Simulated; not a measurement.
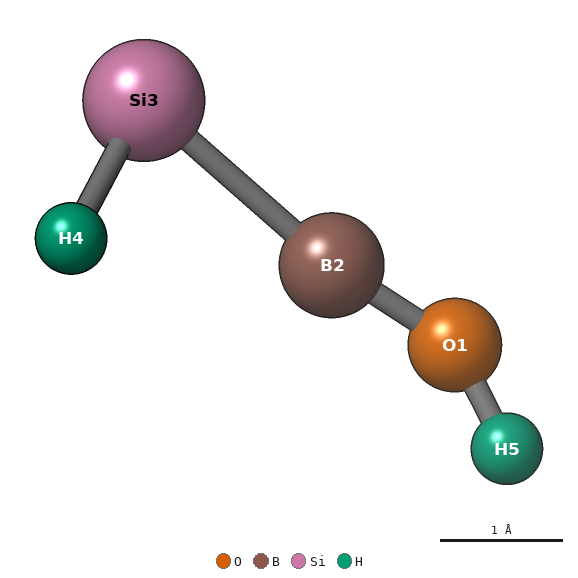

The atoms are numbered. State: charge +1, singlet. The computed structure is the end point of a PBE0-D4/def2-TZVP optimisation. No frequency run is at hand to confirm it as a minimum.

Which atoms are bonded, and how long are the bonds?

```json
{"bond": "O1–B2", "length (Å)": "1.245"}
{"bond": "O1–H5", "length (Å)": "0.966"}
{"bond": "B2–Si3", "length (Å)": "2.082"}
{"bond": "Si3–H4", "length (Å)": "1.523"}
```

Run time: the PBE0-D4/def2-TZVP run behind this (5 atoms in its input) took 18 s of wall time on 2 threads of Arm Neoverse V2. The host was shared with other jobs. The program was a development build.
